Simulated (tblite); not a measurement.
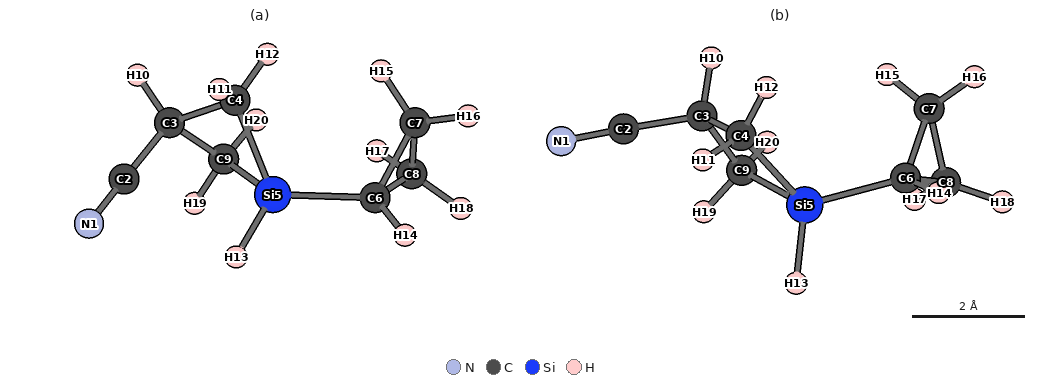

The structure of C$_{7}$H$_{11}$NSi before (left) and after (right) a relaxation, at one scale.

Style: ball-and-stick. Shown at a tilt.

These are results of GFN2-xTB geometry optimisation, gas phase (tblite 0.8.0), not measurements. 

Question: What changed between the two?

Answer: The largest move after the best rigid fit is that of N1, 1.94 Å. Largest moves by element: N 1.94 Å, H 1.71 Å, C 1.06 Å, Si 0.29 Å. Among the contacts that change: C2–Si5 2.694 → 3.561 Å, C4–Si5 1.855 → 1.916 Å, Si5–C9 1.856 → 1.916 Å, C3–C9 1.506 → 1.551 Å. Bond angles that change, for instance: C4–C3–C9 88.4° → 100.6°, C4–Si5–C9 69.4° → 77.0°, H19–C9–H20 114.7° → 107.2°. Among other motions, torsion angles change about C3–C4 by about 50°, C3–C9 by about 45°, Si5–C6 by about 40°. After 194 geometry steps the energy has fallen by 30.3 kcal/mol. Cost: 1.7 s on 1 thread of Arm Neoverse V1, with other jobs on the host.
